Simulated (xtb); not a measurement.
**Run report: C5H4Cl3HfI, frequency calculation (part 1 of 2)**

System: C5H4Cl3HfI (Hf(C5H4I)Cl3).
Method: GFN2-xTB (xtb 6.7.1 later snapshot).

The geometry was optimised with GFN2-xTB.

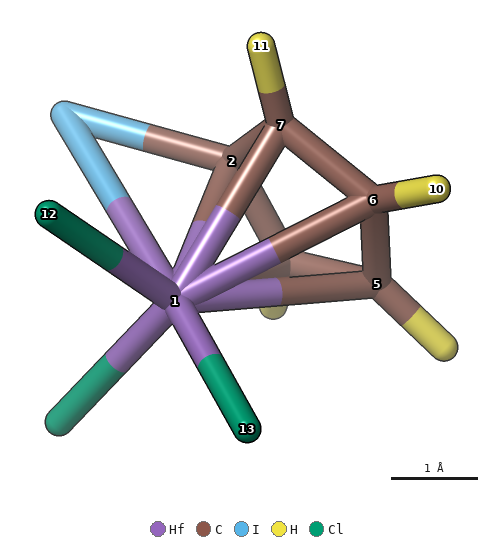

Figure 1. The structure (stick view, seen at a tilt; atoms are numbered from 1 in the order of the input). Sticks mark near contacts. Bond lengths as drawn: Cl–Hf 2.26 to 2.27 Å, C–C 1.41 to 1.42 Å, C–H 1.08 Å, C–Hf 2.33 to 2.59 Å, C–I 2.12 Å and Hf–I 3.31 Å.

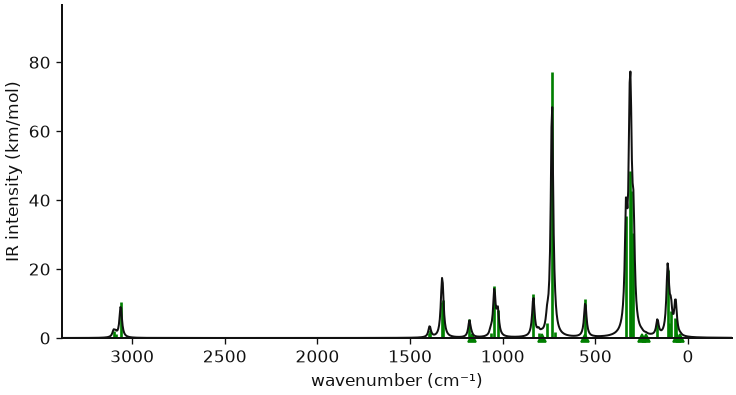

Figure 2. Harmonic infrared spectrum, unscaled: sticks (degenerate modes added up, dark ones marked on the axis) with a Lorentzian envelope of 16 cm⁻¹ full width, scaled to the tallest stick. 36 modes from 41 to 3100 cm⁻¹, none imaginary. The strongest line is at 734 cm⁻¹ (77 km/mol).

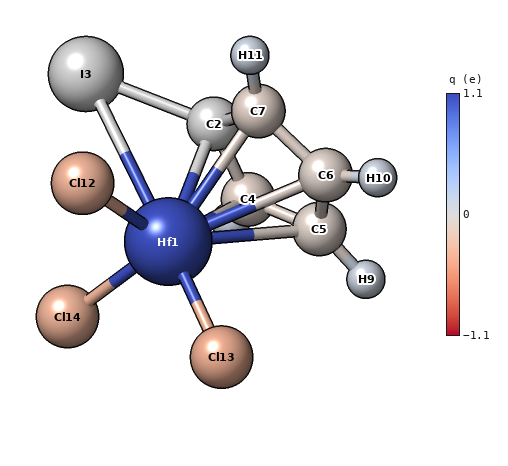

Figure 3. Mulliken charges, as the colour of each atom (ball-and-stick view, seen at a tilt; atoms are numbered from 1 in the order of the input). By element: Hf +1.06, C −0.09 to −0.01, I 0.00, H +0.08 to +0.09 and Cl −0.38 to −0.34 e.

The input that produced these results follows, with the program's output.

Input (mol.xyz)
```
14
C5H4Cl3HfI
Hf     0.065716    -0.096983    -1.287420
C      0.574761    -0.890690     0.848206
I      1.671645    -2.583589     0.201663
C     -0.841380    -0.832251     0.821280
C     -1.187664     0.534664     0.892786
C     -0.004370     1.300683     0.895326
C      1.101258     0.425349     0.825285
H     -1.509521    -1.678152     0.918415
H     -2.184788     0.921367     1.039957
H      0.050512     2.368452     1.044747
H      2.146242     0.688511     0.926120
Cl     2.034107     0.073733    -2.384047
Cl    -1.019079     1.587685    -2.353051
Cl    -0.897429    -1.818781    -2.389257
```

File detailed.inp
```
$symmetry
   desy=0.001
$end
```

Command:
```bash
xtb mol.xyz --input detailed.inp --hess -c 0 --gfn 2 > mol.out
```

What the program printed
```
* xtb version 6.7.1
   ID    Z sym.   atoms
    1   72 Hf     1
    2    6 C      2, 4-7
    3   53 I      3
    4    1 H      8-11
    5   17 Cl     12-14

           -------------------------------------------------
          |                Calculation Setup                |
           -------------------------------------------------

          program call               : xtb mol.xyz --input detailed.inp --hess -c 0 --gfn 2
          coordinate file            : mol.xyz
          omp threads                :                     1

molecular fragmentation (1/2 indicates fragments):
11111111111112
# atoms in fragment 1/2:    13     1
 fragment masses (1/2) :      440.38       35.45
CMA distance (Bohr)    :   4.772
constraining FC (au)   :  0.0500

           -------------------------------------------------
          |                 G F N 2 - x T B                 |
           -------------------------------------------------

      * Hamiltonian:
        H0-scaling (s, p, d)           1.850000    2.230000    2.230000
        zeta-weighting                 0.500000
      * Dispersion:
        s8                             2.700000
        a1                             0.520000
        a2                             5.000000
        s9                             5.000000
      * Repulsion:
        kExp                           1.500000    1.000000
        rExp                           1.000000
      * Coulomb:
        alpha                          2.000000
        third order                    shell-resolved
        anisotropic                    true
        a3                             3.000000
        a5                             4.000000
        cn-shift                       1.200000
        cn-exp                         4.000000
        max-rad                        5.000000

          ...................................................
          :                      SETUP                      :
          :.................................................:
          :  # basis functions                  74          :
          :  # atomic orbitals                  69          :
          :  # shells                           29          :
          :  # electrons                        56          :
          :  max. iterations                   250          :
          :  Hamiltonian                  GFN2-xTB          :
          :  restarted?                      false          :
          :  GBSA solvation                  false          :
          :  PC potential                    false          :
          :  electronic temp.          300.0000000     K    :
          :  accuracy                    1.0000000          :
          :  -> integral cutoff          0.2500000E+02      :
          :  -> integral neglect         0.1000000E-07      :
          :  -> SCF convergence          0.1000000E-05 Eh   :
          :  -> wf. convergence          0.1000000E-03 e    :
          :  Broyden damping             0.4000000          :
          :  net charge                          0          :
          :  unpaired electrons                  0          :
          ...................................................

 iter      E             dE          RMSdq      gap      omega  full diag
   1    -19.3459384 -0.193459E+02  0.255E+01    0.08       0.0  T
   2      2.5302222  0.218762E+02  0.420E+01    0.04       1.0  T
   3    -28.9997755 -0.315300E+02  0.165E+01    3.38       1.0  T
   4    -30.8732731 -0.187350E+01  0.112E+01    3.67       1.0  T
   5    -31.7896131 -0.916340E+00  0.728E+00    2.40       1.0  T
   6    -31.8936736 -0.104061E+00  0.593E+00    1.64       1.0  T
   7    -32.0248588 -0.131185E+00  0.324E+00    1.03       1.0  T
   8    -32.0875582 -0.626994E-01  0.262E+00    1.88       1.0  T
   9    -32.0969824 -0.942415E-02  0.232E+00    2.16       1.0  T
  10    -32.1004681 -0.348569E-02  0.202E+00    2.26       1.0  T
  11    -32.1056910 -0.522297E-02  0.172E+00    2.34       1.0  T
  12    -32.1134810 -0.778995E-02  0.119E+00    2.79       1.0  T
  13    -32.1149644 -0.148338E-02  0.113E+00    2.77       1.0  T
  14    -32.1234050 -0.844063E-02  0.285E-01    2.39       1.0  T
  15    -32.1234635 -0.584726E-04  0.230E-01    2.37       1.0  T
  16    -32.1234034  0.600886E-04  0.214E-01    2.41       1.0  T
  17    -32.1234790 -0.756648E-04  0.132E-01    2.45       1.0  T
  18    -32.1235970 -0.117985E-03  0.736E-02    2.48       1.0  T
  19    -32.1236101 -0.131198E-04  0.130E-02    2.46       2.1  T
  20    -32.1236102 -0.204937E-07  0.983E-03    2.46       2.7  T
  21    -32.1236105 -0.376449E-06  0.673E-03    2.46       4.0  T
  22    -32.1236110 -0.416178E-06  0.896E-03    2.46       3.0  T
  23    -32.1236108  0.150659E-06  0.881E-03    2.46       3.0  T
  24    -32.1236112 -0.372132E-06  0.264E-03    2.46      10.1  T
  25    -32.1236112 -0.406244E-07  0.109E-03    2.46      24.5  T
  26    -32.1236112  0.681887E-09  0.768E-04    2.46      34.8  T
  27    -32.1236112  0.333369E-08  0.102E-03    2.46      26.1  T
  28    -32.1236112 -0.725380E-08  0.584E-04    2.46      45.8  T

   *** convergence criteria satisfied after 28 iterations ***

         #    Occupation            Energy/Eh            Energy/eV
      -------------------------------------------------------------
         1        2.0000           -1.1014053             -29.9708
       ...           ...                  ...                  ...
        22        2.0000           -0.4516161             -12.2891
        23        2.0000           -0.4515696             -12.2878
        24        2.0000           -0.4487617             -12.2114
        25        2.0000           -0.4443610             -12.0917
        26        2.0000           -0.4443180             -12.0905
        27        2.0000           -0.4320152             -11.7557
        28        2.0000           -0.4212371             -11.4624 (HOMO)
        29                         -0.3308452              -9.0028 (LUMO)
        30                         -0.3302392              -8.9863
        31                         -0.3267727              -8.8919
        32                         -0.3044452              -8.2844
        33                         -0.2996716              -8.1545
       ...                                ...                  ...
        69                          1.4778807              40.2152
      -------------------------------------------------------------
                  HL-Gap            0.0903919 Eh            2.4597 eV
             Fermi-level           -0.3760412 Eh          -10.2326 eV

 SCC (total)                   0 d,  0 h,  0 min,  0.027 sec
 SCC setup                      ...        0 min,  0.000 sec (  0.293%)
 Dispersion                     ...        0 min,  0.000 sec (  0.196%)
 classical contributions        ...        0 min,  0.000 sec (  0.030%)
 integral evaluation            ...        0 min,  0.002 sec (  8.742%)
 iterations                     ...        0 min,  0.020 sec ( 73.649%)
 molecular gradient             ...        0 min,  0.004 sec ( 16.673%)
 printout                       ...        0 min,  0.000 sec (  0.372%)

         :::::::::::::::::::::::::::::::::::::::::::::::::::::
         ::                     SUMMARY                     ::
         :::::::::::::::::::::::::::::::::::::::::::::::::::::
         :: total energy             -31.874962326535 Eh    ::
         :: gradient norm              0.000040363954 Eh/a0 ::
         :: HOMO-LUMO gap              2.459689466264 eV    ::
         ::.................................................::
         :: SCC energy               -32.123505859738 Eh    ::
         :: -> isotropic ES            0.009053558627 Eh    ::
         :: -> anisotropic ES         -0.006257765716 Eh    ::
         :: -> anisotropic XC         -0.004357239496 Eh    ::
         :: -> dispersion             -0.018940629515 Eh    ::
         :: repulsion energy           0.248543533203 Eh    ::
         :: add. restraining           0.000000000000 Eh    ::
         :: total charge               0.000000000000 e     ::
         :::::::::::::::::::::::::::::::::::::::::::::::::::::

           -------------------------------------------------
          |                Numerical Hessian                |
           -------------------------------------------------
step length          :   0.00500
SCC accuracy         :   0.30000
Hessian scale factor :   1.00000
frozen atoms in %    :   0.00000    0
RMS gradient         :   0.00004
estimated CPU  time      0.02 min

writing file <hessian>, containing the non-mass-weighted Hessian matrix in atomic units (Eₕ/Bohr²).

 projected vibrational frequencies (cm⁻¹)
eigval :       -0.00    -0.00    -0.00     0.00     0.00     0.00
eigval :       41.14    61.05    66.98    68.03    91.94   104.33
eigval :      110.07   164.65   165.31   225.96   249.89   294.28
eigval :      308.75   314.86   334.20   554.34   556.64   718.96
eigval :      734.01   759.87   789.76   806.51   834.54  1026.71
eigval :     1045.23  1064.30  1168.06  1179.41  1324.44  1328.70
eigval :     1393.47  1395.36  3061.45  3061.59  3089.09  3099.94
           -------------------------------------------------
          |                Property Printout                |
           -------------------------------------------------

    * Orbital Energies and Occupations
```

Timing: the xtb run behind this (14 atoms in its input) needed 1.1 s of wall time on one thread of Arm Neoverse V2. The host was shared, so the time is rough.
